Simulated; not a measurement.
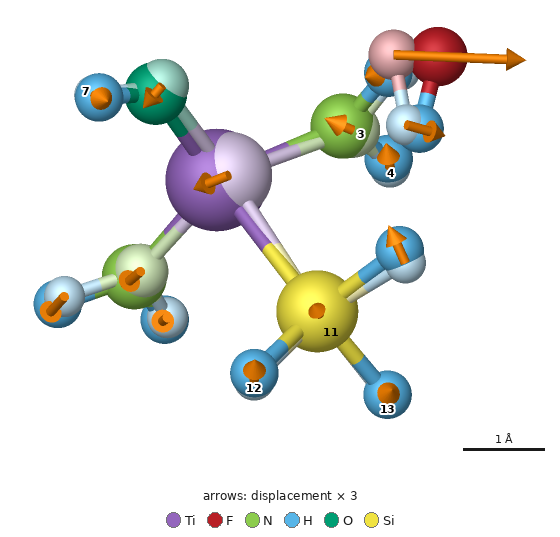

A relaxation of TiSiN2H9OF. The starting structure is drawn faded, the final one solid; orange arrows show the displacements, 3 times their true length. The two geometries are superimposed by the best rigid fit.

Style: ball-and-stick. Shown from a free direction.

The run was meant to prepare an end point of a later path (reaction) calculation, from a guessed geometry; whether the relaxed structure still is that end point isn't judged here.

Theory: RKS PBE/def2-SVP. Settings: no spin polarisation; force threshold 0.03 eV/Å; at most 50 steps.

Which element moves most?

Fluorine: up to 0.55 Å, against 0.27 Å for hydrogen.

What did the optimiser do to the structure, and how much energy did it gain?

Over 13 accepted moves (15 points after the start) the energy falls by 0.094 eV. Largest force component: 0.7 eV/Å at the start, 0.025 eV/Å at the end. The line search rejected the trial steps at points 2, 10 of the run, counted from 0. The largest move after the best rigid fit is that of the F atom, 0.55 Å. Largest moves by element: F 0.55 Å, H 0.27 Å, N 0.20 Å, Ti 0.19 Å, O 0.13 Å, Si 0.08 Å. Among the contacts that change: F–Ti 3.034 → 3.592 Å, Si–Ti 2.487 → 2.582 Å, F–H 0.937 → 0.952 Å, N–Ti 1.876 → 1.865 Å. Bond angles that change, for instance: Ti–O–H 129.4° → 137.8°, O–Ti–Si 106.6° → 100.1°, N–Ti–O 120.1° → 114.5°.

The PBE/def2-SVP relaxation behind this (15 atoms in its input) took 47 s of wall time on 4 threads of Arm Neoverse V1, with a peak memory of 0.24 GiB. The command was `dft run input.yaml --threads 4 --pin off --max-ram 5120MiB --backend cpu --events-out ev --progress --plain --runs-dir out`. The host was shared, so the time is rough. The program was a development build.
